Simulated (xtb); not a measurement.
**Energy and gradient calculation, with input and output: Si₃H₇F**

The run: energy and gradient calculation of Si₃H₇F. Method and program: GFN2-xTB (xtb 6.7.1).

The geometry was optimised with GFN2-xTB.

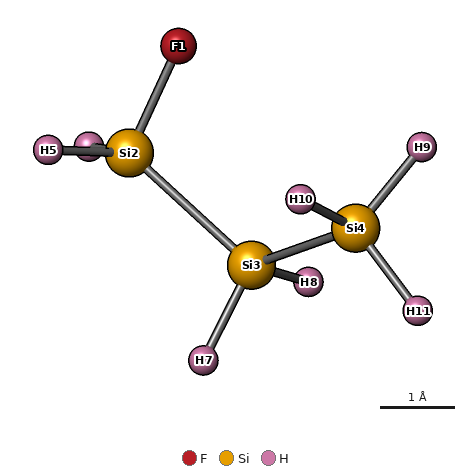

**Figure 1.** The structure (ball-and-stick view, seen at a tilt; atoms are numbered from 1 in the order of the input). Bond lengths as drawn: F–Si 1.62 Å, H–Si 1.46 to 1.48 Å and Si–Si 2.31 to 2.32 Å.

Input file (coord):
```
$coord
     -3.421500326725      3.236515036385     -0.501892361439  f
     -1.072362883941      3.292110778972      1.459000849040  si
      0.590048085153     -0.741074997033      1.463819650658  si
      0.794195198396     -2.762779594203     -2.420758062907  si
      0.529954794390      5.276039750910      0.400754219249  h
     -2.251911033672      4.267190562017      3.755244857595  h
      3.122148811323     -0.577651481776      2.617043915472  h
     -0.826944152136     -2.303462762351      3.286158141679  h
     -1.708671464625     -3.500509775996     -3.343114487075  h
      1.914840584822     -1.118075358896     -4.349318059394  h
      2.330202387015     -5.068226568985     -2.366957560139  h
$end
```

File xtb.inp:
```
$chrg 0
$spin 0
$end
```

Command:
```bash
xtb coord --acc 0.0001 -I xtb.inp --grad -P 1 > out.txt
```

Output:
```
* xtb version 6.7.1
   ID    Z sym.   atoms
    1    9 f      1
    2   14 si     2-4
    3    1 h      5-11

           -------------------------------------------------
          |                Calculation Setup                |
           -------------------------------------------------

          program call               : xtb coord --acc 0.0001 -I xtb.inp --grad -P 1
          coordinate file            : coord
          omp threads                :                     1

           -------------------------------------------------
          |                 G F N 2 - x T B                 |
           -------------------------------------------------

      * Hamiltonian:
        H0-scaling (s, p, d)           1.850000    2.230000    2.230000
        zeta-weighting                 0.500000
      * Dispersion:
        s8                             2.700000
        a1                             0.520000
        a2                             5.000000
        s9                             5.000000
      * Repulsion:
        kExp                           1.500000    1.000000
        rExp                           1.000000
      * Coulomb:
        alpha                          2.000000
        third order                    shell-resolved
        anisotropic                    true
        a3                             3.000000
        a5                             4.000000
        cn-shift                       1.200000
        cn-exp                         4.000000
        max-rad                        5.000000

          ...................................................
          :                      SETUP                      :
          :.................................................:
          :  # basis functions                  41          :
          :  # atomic orbitals                  38          :
          :  # shells                           18          :
          :  # electrons                        26          :
          :  max. iterations                   250          :
          :  Hamiltonian                  GFN2-xTB          :
          :  restarted?                      false          :
          :  GBSA solvation                  false          :
          :  PC potential                    false          :
          :  electronic temp.          300.0000000     K    :
          :  accuracy                    0.0001000          :
          :  -> integral cutoff          0.6500000E+02      :
          :  -> integral neglect         0.1000000E-11      :
          :  -> SCF convergence          0.1000000E-09 Eh   :
          :  -> wf. convergence          0.1000000E-07 e    :
          :  Broyden damping             0.4000000          :
          :  net charge                          0          :
          :  unpaired electrons                  0          :
          ...................................................

 iter      E             dE          RMSdq      gap      omega  full diag
   1    -13.5144795 -0.135145E+02  0.549E+00    4.21       0.0  T
   2    -13.6149864 -0.100507E+00  0.258E+00    3.86       1.0  T
   3    -13.6180242 -0.303782E-02  0.160E+00    3.86       1.0  T
   4    -13.6182787 -0.254448E-03  0.995E-01    3.86       1.0  T
   5    -13.6179535  0.325171E-03  0.461E-01    3.89       1.0  T
   6    -13.6185795 -0.625967E-03  0.101E-01    3.89       1.0  T
   7    -13.6185858 -0.633248E-05  0.711E-02    3.89       1.0  T
   8    -13.6185876 -0.179384E-05  0.193E-02    3.89       1.6  T
   9    -13.6185887 -0.114143E-05  0.984E-03    3.89       3.1  T
  10    -13.6185889 -0.147870E-06  0.510E-03    3.89       5.9  T
  11    -13.6185889 -0.154568E-07  0.291E-03    3.89      10.4  T
  12    -13.6185889 -0.986733E-08  0.858E-04    3.89      35.1  T
  13    -13.6185889 -0.848924E-09  0.196E-04    3.89     154.2  T
  14    -13.6185889 -0.397122E-10  0.809E-05    3.89     372.6  T
  15    -13.6185889 -0.399147E-11  0.318E-05    3.89     948.7  T
  16    -13.6185889 -0.261124E-12  0.961E-06    3.89    3136.9  T
  17    -13.6185889 -0.781597E-13  0.388E-06    3.89    7769.7  T
  18    -13.6185889 -0.177636E-13  0.811E-07    3.89   37180.3  T
  19    -13.6185889  0.497380E-13  0.117E-07    3.89  100000.0  T
  20    -13.6185889 -0.337508E-13  0.362E-08    3.89  100000.0  T
  21    -13.6185889  0.000000E+00  0.154E-08    3.89  100000.0  T

   *** convergence criteria satisfied after 21 iterations ***

         #    Occupation            Energy/Eh            Energy/eV
      -------------------------------------------------------------
         1        2.0000           -0.8419238             -22.9099
       ...           ...                  ...                  ...
         7        2.0000           -0.4929408             -13.4136
         8        2.0000           -0.4352753             -11.8444
         9        2.0000           -0.4300367             -11.7019
        10        2.0000           -0.4296560             -11.6915
        11        2.0000           -0.4264185             -11.6034
        12        2.0000           -0.3897233             -10.6049
        13        2.0000           -0.3643126              -9.9135 (HOMO)
        14                         -0.2213062              -6.0220 (LUMO)
        15                         -0.2159947              -5.8775
        16                         -0.1976744              -5.3790
        17                         -0.1909333              -5.1956
        18                         -0.1742713              -4.7422
       ...                                ...                  ...
        38                          0.9839608              26.7749
      -------------------------------------------------------------
                  HL-Gap            0.1430064 Eh            3.8914 eV
             Fermi-level           -0.2928094 Eh           -7.9678 eV

 SCC (total)                   0 d,  0 h,  0 min,  0.032 sec
 SCC setup                      ...        0 min,  0.000 sec (  0.625%)
 Dispersion                     ...        0 min,  0.000 sec (  0.287%)
 classical contributions        ...        0 min,  0.000 sec (  0.120%)
 integral evaluation            ...        0 min,  0.004 sec ( 11.226%)
 iterations                     ...        0 min,  0.021 sec ( 66.639%)
 molecular gradient             ...        0 min,  0.006 sec ( 20.012%)
 printout                       ...        0 min,  0.000 sec (  0.972%)

         :::::::::::::::::::::::::::::::::::::::::::::::::::::
         ::                     SUMMARY                     ::
         :::::::::::::::::::::::::::::::::::::::::::::::::::::
         :: total energy             -13.531041119366 Eh    ::
         :: gradient norm              0.000070863370 Eh/a0 ::
         :: HOMO-LUMO gap              3.891402256575 eV    ::
         ::.................................................::
         :: SCC energy               -13.618577461687 Eh    ::
         :: -> isotropic ES            0.037764834015 Eh    ::
         :: -> anisotropic ES          0.000382883843 Eh    ::
         :: -> anisotropic XC          0.005467503047 Eh    ::
         :: -> dispersion             -0.007479237585 Eh    ::
         :: repulsion energy           0.087536342321 Eh    ::
         :: add. restraining           0.000000000000 Eh    ::
         :: total charge               0.000000000000 e     ::
         :::::::::::::::::::::::::::::::::::::::::::::::::::::

           -------------------------------------------------
          |                Property Printout                |
           -------------------------------------------------

    * Orbital Energies and Occupations

         #    Occupation            Energy/Eh            Energy/eV
      -------------------------------------------------------------
         1        2.0000           -0.8419238             -22.9099
         2        2.0000           -0.7597461             -20.6737
         3        2.0000           -0.6763276             -18.4038
         4        2.0000           -0.6126192             -16.6702
         5        2.0000           -0.5029228             -13.6852
         6        2.0000           -0.5020050             -13.6603
         7        2.0000           -0.4929408             -13.4136
         8        2.0000           -0.4352753             -11.8444
         9        2.0000           -0.4300367             -11.7019
        10        2.0000           -0.4296560             -11.6915
        11        2.0000           -0.4264185             -11.6034
        12        2.0000           -0.3897233             -10.6049
        13        2.0000           -0.3643126              -9.9135 (HOMO)
        14                         -0.2213062              -6.0220 (LUMO)
        15                         -0.2159947              -5.8775
        16                         -0.1976744              -5.3790
        17                         -0.1909333              -5.1956
        18                         -0.1742713              -4.7422
        19                         -0.1632167              -4.4414
        20                         -0.1439833              -3.9180
        21                         -0.1381516              -3.7593
        22                         -0.1208044              -3.2873
        23                         -0.0942792              -2.5655
        24                         -0.0754833              -2.0540
       ...                                ...                  ...
        38                          0.9839608              26.7749
      -------------------------------------------------------------
                  HL-Gap            0.1430064 Eh            3.8914 eV
             Fermi-level           -0.2928094 Eh           -7.9678 eV

     #   Z          covCN         q      C6AA      α(0)
     1   9 f        0.705    -0.310    12.443     4.165
     2  14 si       3.487     0.454   102.305    19.604
     3  14 si       3.714     0.297   102.242    19.361
     4  14 si       3.693     0.369   100.487    19.201
     5   1 h        0.919    -0.106     5.774     3.758
     6   1 h        0.919    -0.092     5.306     3.603
     7   1 h        0.915    -0.141     7.228     4.205
     8   1 h        0.915    -0.124     6.492     3.985
     9   1 h        0.918    -0.114     6.080     3.857
    10   1 h        0.917    -0.120     6.335     3.936
    11   1 h        0.918    -0.114     6.070     3.853

 Mol. C6AA /au·bohr⁶  :       2567.000756
 Mol. C8AA /au·bohr⁸  :     107932.764949
 Mol. α(0) /au        :         89.528662

Wiberg/Mayer (AO) data.
largest (>0.10) Wiberg bond orders for each atom

 ---------------------------------------------------------------------------
     #   Z sym  total        # sym  WBO       # sym  WBO       # sym  WBO
 ---------------------------------------------------------------------------
     1   9 f    1.143 --     2 si   1.077
     2  14 si   3.813 --     1 f    1.077     6 h    0.892     5 h    0.892
                             3 si   0.839
     3  14 si   3.664 --     7 h    0.896     8 h    0.894     4 si   0.856
                             2 si   0.839
     4  14 si   3.668 --     9 h    0.898    10 h    0.898    11 h    0.896
                             3 si   0.856
     5   1 h    0.989 --     2 si   0.892
     6   1 h    0.991 --     2 si   0.892
     7   1 h    0.980 --     3 si   0.896
     8   1 h    0.985 --     3 si   0.894
     9   1 h    0.987 --     4 si   0.898
    10   1 h    0.986 --     4 si   0.898
    11   1 h    0.987 --     4 si   0.896
 ---------------------------------------------------------------------------

Topologies differ in total number of bonds
Writing topology from bond orders to xtbtopo.mol

molecular dipole:
                 x           y           z       tot (Debye)
 q only:        0.556      -0.224       0.367
   full:        0.518      -0.175       0.352       1.654
molecular quadrupole (traceless):
                xx          xy          yy          xz          yz          zz
 q only:       -1.479       3.621      -0.027      -1.153       1.492       1.506
  q+dip:       -1.460       4.355       0.356      -2.371       1.300       1.103
   full:       -0.941       4.140      -0.010      -1.746       0.890       0.951

           -------------------------------------------------
          | TOTAL ENERGY              -13.531041119366 Eh   |
          | GRADIENT NORM               0.000070863370 Eh/α |
          | HOMO-LUMO GAP               3.891402256575 eV   |
           -------------------------------------------------

------------------------------------------------------------------------
------------------------------------------------------------------------
 total:
 *  cpu-time:     0 d,  0 h,  0 min,  0.057 sec
 * ratio c/w:     0.963 speedup
 SCF:
 *  cpu-time:     0 d,  0 h,  0 min,  0.031 sec
 * ratio c/w:     0.965 speedup
```

Standard error:
```
normal termination of xtb
```

Summary:

| quantity | value |
| --- | --- |
| outcome | converged |
| electrons treated | 26 |
| total energy | −13.531041 hartree |
| dispersion energy | −0.007479 hartree |
| basis functions | 41 |
| largest force | 0.002 eV/Å |
| HOMO | −9.91 eV |
| LUMO | −6.02 eV |
| dipole moment | 1.65 D |
| hardware | 1 thread of Intel Xeon @ 2.50GHz (Skylake/Cascade Lake), 189 GiB of memory available, shared host |
| peak memory | 0.073 GiB |
